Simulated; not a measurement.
**Run report: CHF₂ (charge +1), geometry relaxation**

- system: CHF₂, charge +1, multiplicity 3
- method: UKS PBE-D4/def2-SVP

The geometry comes from this level: GFN2-xTB. Figures and captions count atoms from 1; the log counts them from 0 in places.

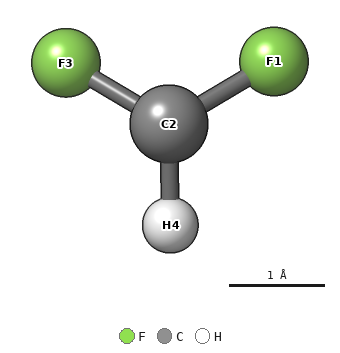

The structure as given in the input (ball-and-stick view, seen on its broad side; atoms are numbered from 1 in the order of the input).

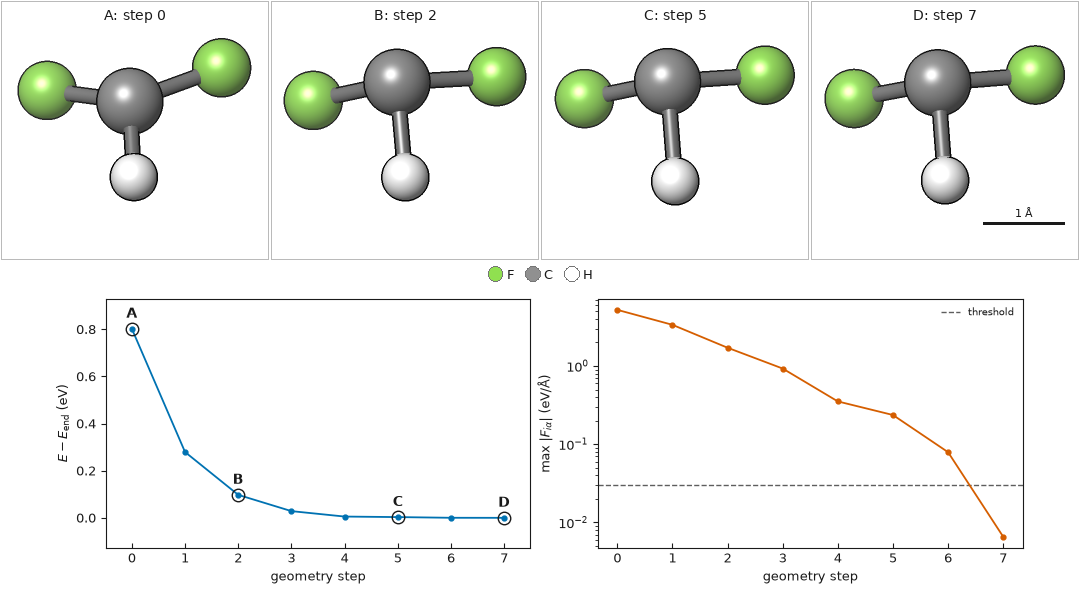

Frames of the relaxation (ball-and-stick view, seen at a tilt) above the curves, on which the letters mark them (the first geometry is step 0 here and step 1 in the log).

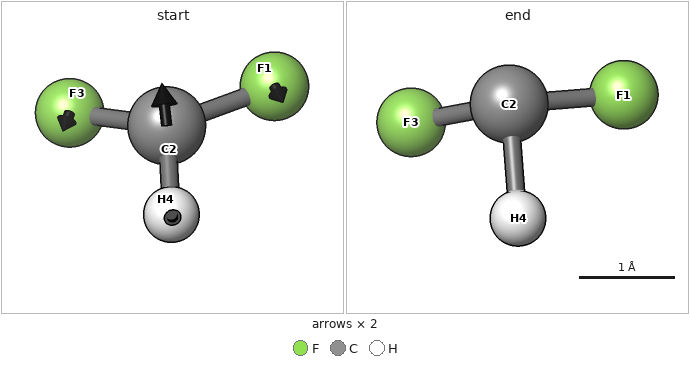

Before (left) and after (right) the relaxation, at one scale (ball-and-stick view, seen at a tilt). The black arrows give the displacements, magnified 2 times. After 7 geometry steps the energy has fallen by 0.802 eV. Largest force component: 5.2 eV/Å at the start, 0.0066 eV/Å at the end. The atom that moves furthest after the best rigid fit is C2 (0.23 Å). By element the largest moves are C 0.23 Å, F 0.12 Å, H 0.09 Å. Distances before and after: C2–H4 1.080 → 1.300 Å, C2–F3 1.326 → 1.293 Å. Among the angles that change: F1–C2–H4 116.0° → 97.8°, F1–C2–F3 111.5° → 123.4°. (Atoms are counted from 1 in the order of the input.)

The input that produced these results follows, with the program's output.

## The input
```yaml
crystal:
  periodic: [false, false, false]
  atoms:
    - { symbol: F, position_ang: [-1.09208, -0.20267, -0.10242] }
    - { symbol: C, position_ang: [-0.00997, 0.49293, 0.2185] }
    - { symbol: F, position_ang: [1.09868, -0.19009, -0.03113] }
    - { symbol: H, position_ang: [-0.0064, 1.52931, -0.08641] }
magnetization:
  spin_polarized: true
  initial_magnetization: 2
total_charge: 1
basis:
  gaussian: { orbitals: def2-SVP }
hamiltonian:
  xc: pbe
  dispersion: d4
relax:
  f_tol: 0.03
  max_steps: 200
```

Launch command:
```bash
dft run input.yaml --threads 2 --pin off --max-ram 5120MiB --backend cpu --events-out ev --progress --plain --runs-dir out
```

## Output
```
The last accepted step is kept in [file] (removed where the run ends without a failure and the disk answers)
Engine: dft, x86_64-unknown-linux-gnu
Functional definition: PBE
  parameter kappa = 0.804
  parameter beta = 0.06672455060314922
  exchange = pbe_x(kappa = kappa, mu = beta*pi^2/3)
  correlation = pbe_c(beta = beta)
512 factors; their error is unknown
mean field evaluation 1: about -6454.7180 eV, gradient 3.8e1 eV
mean field evaluation 2: about -6443.4931 eV, gradient 7.0e1 eV
mean field evaluation 4: about -6458.9658 eV, gradient 6.5e0 eV
mean field evaluation 8: about -6459.1403 eV, gradient 2.9e-1 eV
mean field evaluation 16: about -6459.1061 eV, gradient 3.6e-3 eV
mean field evaluation 32: about -6459.0694 eV, gradient 2.6e0 eV
mean field -6459.10608657 eV, -237.3677705421 hartree, gradient 7.8e-6 eV, S^2 2.002219; 4 other end points of the search recorded, 0 dependent functions left out
the calculation of the forces begins
reference -6459.10610125 eV, -237.3677710815 hartree; 13, 11 occupied and 34, 36 virtual orbitals, 512 factors
relax step   1: F+E_penalty+E_count = -6459.12717993 eV  Δ(F+E_penalty+E_count) = +0.000e0 eV  max|allowed force component| = 5.217e0 eV/Å  Δτ_max = 0.0000 Å  (122 SCF iters, accepted)
these checks for a lower state are left out or cut short: starts, cluster_reference, orbital_swaps, neighbouring_geometries, increment
512 factors; their error is unknown
mean field -6459.62912525 eV, -237.3869918590 hartree, gradient 2.5e-5 eV, S^2 2.002251; 0 other end points of the search recorded, 0 dependent functions left out
the calculation of the forces begins
reference -6459.62914038 eV, -237.3869924152 hartree; 13, 11 occupied and 34, 36 virtual orbitals, 512 factors
relax step   2: F+E_penalty+E_count = -6459.65019813 eV  Δ(F+E_penalty+E_count) = -5.230e-1 eV  max|allowed force component| = 3.358e0 eV/Å  Δτ_max = 0.1240 Å  (35 SCF iters, accepted)
these checks for a lower state are left out or cut short: starts, cluster_reference, orbital_swaps, neighbouring_geometries, increment
512 factors; their error is unknown
mean field -6459.81090424 eV, -237.3936721137 hartree, gradient 1.6e-5 eV, S^2 2.002277; 0 other end points of the search recorded, 0 dependent functions left out
the calculation of the forces begins
reference -6459.81091957 eV, -237.3936726771 hartree; 13, 11 occupied and 34, 36 virtual orbitals, 512 factors
relax step   3: F+E_penalty+E_count = -6459.83198851 eV  Δ(F+E_penalty+E_count) = -1.818e-1 eV  max|allowed force component| = 1.710e0 eV/Å  Δτ_max = 0.1188 Å  (35 SCF iters, accepted)
these checks for a lower state are left out or cut short: starts, cluster_reference, orbital_swaps, neighbouring_geometries, increment
512 factors; their error is unknown
mean field evaluation 64: about -6459.8791 eV, gradient 2.1e-1 eV
mean field -6459.87985736 eV, -237.3962060942 hartree, gradient 2.4e-5 eV, S^2 2.002301; 0 other end points of the search recorded, 0 dependent functions left out
the calculation of the forces begins
reference -6459.87987330 eV, -237.3962066799 hartree; 13, 11 occupied and 34, 36 virtual orbitals, 512 factors
relax step   4: F+E_penalty+E_count = -6459.90101799 eV  Δ(F+E_penalty+E_count) = -6.903e-2 eV  max|allowed force component| = 9.271e-1 eV/Å  Δτ_max = 0.0777 Å  (29 SCF iters, accepted)
these checks for a lower state are left out or cut short: starts, cluster_reference, orbital_swaps, neighbouring_geometries, increment
512 factors; their error is unknown
mean field -6459.90291076 eV, -237.3970532910 hartree, gradient 1.5e-5 eV, S^2 2.002165; 0 other end points of the search recorded, 0 dependent functions left out
the calculation of the forces begins
reference -6459.90292666 eV, -237.3970538754 hartree; 13, 11 occupied and 34, 36 virtual orbitals, 512 factors
relax step   5: F+E_penalty+E_count = -6459.92406212 eV  Δ(F+E_penalty+E_count) = -2.304e-2 eV  max|allowed force component| = 3.523e-1 eV/Å  Δτ_max = 0.0379 Å  (30 SCF iters, accepted)
these checks for a lower state are left out or cut short: starts, cluster_reference, orbital_swaps, neighbouring_geometries, increment
512 factors; their error is unknown
mean field -6459.90495740 eV, -237.3971285036 hartree, gradient 2.3e-5 eV, S^2 2.002256; 0 other end points of the search recorded, 0 dependent functions left out
the calculation of the forces begins
reference -6459.90497398 eV, -237.3971291128 hartree; 13, 11 occupied and 34, 36 virtual orbitals, 512 factors
relax step   6: F+E_penalty+E_count = -6459.92631754 eV  Δ(F+E_penalty+E_count) = -2.255e-3 eV  max|allowed force component| = 2.362e-1 eV/Å  Δτ_max = 0.0370 Å  (28 SCF iters, accepted)
these checks for a lower state are left out or cut short: starts, cluster_reference, orbital_swaps, neighbouring_geometries, increment
512 factors; their error is unknown
mean field -6459.90801018 eV, -237.3972406912 hartree, gradient 7.3e-6 eV, S^2 2.002229; 0 other end points of the search recorded, 0 dependent functions left out
the calculation of the forces begins
reference -6459.90802640 eV, -237.3972412873 hartree; 13, 11 occupied and 34, 36 virtual orbitals, 512 factors
relax step   7: F+E_penalty+E_count = -6459.92923922 eV  Δ(F+E_penalty+E_count) = -2.922e-3 eV  max|allowed force component| = 7.908e-2 eV/Å  Δτ_max = 0.0177 Å  (30 SCF iters, accepted)
these checks for a lower state are left out or cut short: starts, cluster_reference, orbital_swaps, neighbouring_geometries, increment
512 factors; their error is unknown
mean field evaluation 96: about -6459.9082 eV, gradient 7.1e-6 eV
mean field -6459.90822689 eV, -237.3972486551 hartree, gradient 7.1e-6 eV, S^2 2.002228; 0 other end points of the search recorded, 0 dependent functions left out
the calculation of the forces begins
reference -6459.90824308 eV, -237.3972492501 hartree; 13, 11 occupied and 34, 36 virtual orbitals, 512 factors
relax step   8: F+E_penalty+E_count = -6459.92945347 eV  Δ(F+E_penalty+E_count) = -2.142e-4 eV  max|allowed force component| = 6.565e-3 eV/Å  Δτ_max = 0.0032 Å  (32 SCF iters, accepted)
512 factors; their error is unknown
mean field -6459.90822689 eV, -237.3972486551 hartree, gradient 7.5e-6 eV, S^2 2.002228; 1 other end points of the search recorded, 0 dependent functions left out
the calculation of the forces begins
reference -6459.90824308 eV, -237.3972492501 hartree; 13, 11 occupied and 34, 36 virtual orbitals, 512 factors
Total energy: -6459.92946966 eV, -237.3980293124 hartree
Atom 0 at    -1.134770    -0.098195    -0.125646 Å, force     0.001548     0.001538    -0.002128 eV/Å
Atom 1 at    -0.013861     0.319114     0.366801 Å, force    -0.000194     0.003498     0.003972 eV/Å
Atom 2 at     1.141460    -0.084896    -0.051638 Å, force    -0.001396     0.001529    -0.002243 eV/Å
Atom 3 at    -0.002598     1.493457    -0.190977 Å, force     0.000043    -0.006565     0.000400 eV/Å
Dipole moment:    -0.002883     0.495858    -0.000496 e Å
```

## Trajectory as extended XYZ (Å, eV, eV/Å), 8 frames, from step=1 to step=8
```
4
Properties=species:S:1:pos:R:3:forces:R:3 step=1 energy=-6459.12718
F    -1.0921   -0.2027   -0.1024   -0.9524   1.2175  -0.2953
C    -0.0100    0.4929    0.2185   -0.0445  -5.2172   2.3687
F     1.0987   -0.1901   -0.0311    0.9529   1.2311  -0.2333
H    -0.0064    1.5293   -0.0864    0.0440   2.7686  -1.8400
4
Properties=species:S:1:pos:R:3:forces:R:3 step=2 energy=-6459.65020
F    -1.1153   -0.1610   -0.1328    0.2506   1.1993   0.3930
C    -0.0133    0.4404    0.3308    0.0142  -3.3575   0.1942
F     1.1233   -0.1481   -0.0599   -0.2911   1.1977   0.3756
H    -0.0044    1.4981   -0.1396    0.0262   0.9606  -0.9628
4
Properties=species:S:1:pos:R:3:forces:R:3 step=3 energy=-6459.83199
F    -1.1477   -0.0838   -0.1483    0.9835   0.4024   0.8598
C    -0.0155    0.3535    0.4117    0.0623  -1.1855  -1.7103
F     1.1557   -0.0704   -0.0734   -1.0418   0.3907   0.7939
H    -0.0022    1.4302   -0.1915   -0.0040   0.3925   0.0566
4
Properties=species:S:1:pos:R:3:forces:R:3 step=4 energy=-6459.90102
F    -1.1600   -0.1092   -0.1203    0.9166   0.3263   0.1378
C    -0.0133    0.3266    0.3494    0.0076  -0.3910  -0.1728
F     1.1664   -0.0956   -0.0447   -0.9271   0.3156   0.0777
H    -0.0029    1.5077   -0.1859    0.0029  -0.2509  -0.0428
4
Properties=species:S:1:pos:R:3:forces:R:3 step=5 energy=-6459.92406
F    -1.1348   -0.0880   -0.1250   -0.2591  -0.1598  -0.1415
C    -0.0137    0.3225    0.3614   -0.0119   0.0716   0.3523
F     1.1413   -0.0747   -0.0510    0.2696  -0.1567  -0.1243
H    -0.0026    1.4698   -0.1868    0.0014   0.2449  -0.0866
4
Properties=species:S:1:pos:R:3:forces:R:3 step=6 energy=-6459.92632
F    -1.1314   -0.0986   -0.1274    0.0038  -0.0156   0.0667
C    -0.0141    0.3083    0.3777    0.0068   0.1280  -0.2362
F     1.1382   -0.0853   -0.0536   -0.0078  -0.0156   0.0662
H    -0.0024    1.5050   -0.1981   -0.0027  -0.0969   0.1033
4
Properties=species:S:1:pos:R:3:forces:R:3 step=7 energy=-6459.92924
F    -1.1349   -0.0998   -0.1246   -0.0135   0.0040  -0.0322
C    -0.0138    0.3192    0.3639   -0.0027   0.0128   0.0791
F     1.1415   -0.0865   -0.0506    0.0156   0.0042  -0.0313
H    -0.0026    1.4965   -0.1902    0.0007  -0.0209  -0.0155
4
Properties=species:S:1:pos:R:3:forces:R:3 step=8 energy=-6459.92945
F    -1.1348   -0.0982   -0.1256    0.0015   0.0015  -0.0021
C    -0.0139    0.3191    0.3668   -0.0002   0.0035   0.0040
F     1.1415   -0.0849   -0.0516   -0.0014   0.0015  -0.0022
H    -0.0026    1.4935   -0.1910    0.0000  -0.0066   0.0004
```

## Summary

- outcome: converged
- total energy: −6459.9295 eV
- mean-field energy: −6459.9082 eV
- ⟨S²⟩: 2.002
- SCF solution under orbital rotations: stable
- largest force (length of the vector) at the end: 0.007 eV/Å
- hardware: 2 threads of Intel Xeon @ 2.90GHz (Ice Lake), 64 GiB of memory available, shared host
- wall time: 5.6 s (CPU time 10 s)
- peak memory: 0.13 GiB
